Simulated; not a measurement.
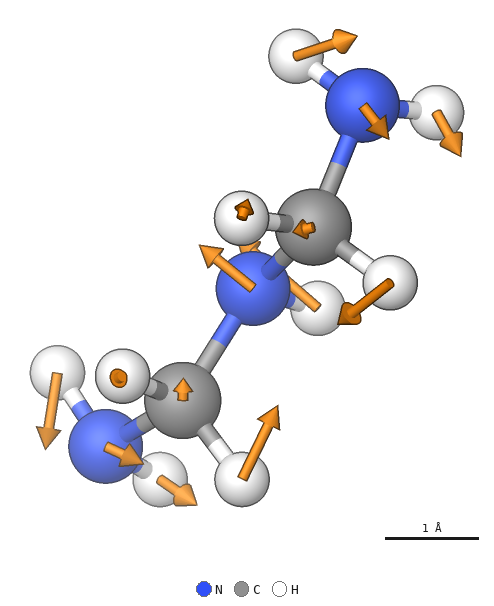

This is a relaxation of C2H9N3. The starting structure is drawn; orange arrows show the displacements, magnified 10 times. The two geometries are superimposed by the best rigid fit.

Style: ball-and-stick. Shown from a free direction.

The start comes from PBE-D4/def2-SVP.

Level of theory: RKS PBE0-D4/def2-TZVP.

The input:
```yaml
crystal:
  periodic: [false, false, false]
  atoms:
    - {symbol: N, position_ang: [-1.373720, 1.724454, 1.102298]}
    - {symbol: C, position_ang: [-1.157091, 0.429038, 0.491392]}
    - {symbol: N, position_ang: [0.185700, 0.232167, -0.056595]}
    - {symbol: C, position_ang: [0.513440, -1.137891, -0.453672]}
    - {symbol: N, position_ang: [1.912864, -1.358254, -0.756029]}
    - {symbol: H, position_ang: [-1.364357, 2.459671, 0.382926]}
    - {symbol: H, position_ang: [-0.574821, 1.928529, 1.718826]}
    - {symbol: H, position_ang: [-1.298606, -0.362236, 1.262626]}
    - {symbol: H, position_ang: [-1.976073, 0.270678, -0.258419]}
    - {symbol: H, position_ang: [0.331975, 0.868651, -0.853404]}
    - {symbol: H, position_ang: [-0.081122, -1.505891, -1.330656]}
    - {symbol: H, position_ang: [0.221843, -1.789198, 0.401703]}
    - {symbol: H, position_ang: [2.171037, -0.856132, -1.615909]}
    - {symbol: H, position_ang: [2.475931, -0.932786, -0.006387]}
basis:
  gaussian: {orbitals: def2-TZVP}
hamiltonian: {xc: pbe0, dispersion: d4}
relax: {f_tol: 0.005, max_steps: 150}
```

### Which element moves most?

Hydrogen: up to 0.12 Å, against 0.08 Å for nitrogen.

### What happened in the run?

H10 moves most after the best rigid fit: 0.12 Å. Largest moves by element: H 0.12 Å, N 0.08 Å, C 0.03 Å. Near-neighbour distances that change, for instance: C2–H9 1.122 → 1.102 Å, C2–H8 1.114 → 1.095 Å, N1–H6 1.029 → 1.012 Å, N3–H10 1.030 → 1.016 Å. After 7 accepted moves (8 points after the start) the energy has fallen by 0.066 eV. The largest force component goes from 0.77 to 0.0013 eV/Å. The line search rejected the trial step at point 3 of the run, counted from 0.

A run of the PBE0-D4/def2-TZVP relaxation behind this (14 atoms in its input) took 28 s (wall time) on 4 threads of Arm Neoverse V1. The command was `dft run in.yaml --threads 4 --pin off --events-out ev --progress --plain --max-ram 10444MiB`. The host was shared, so the time is rough. The program was a development build.
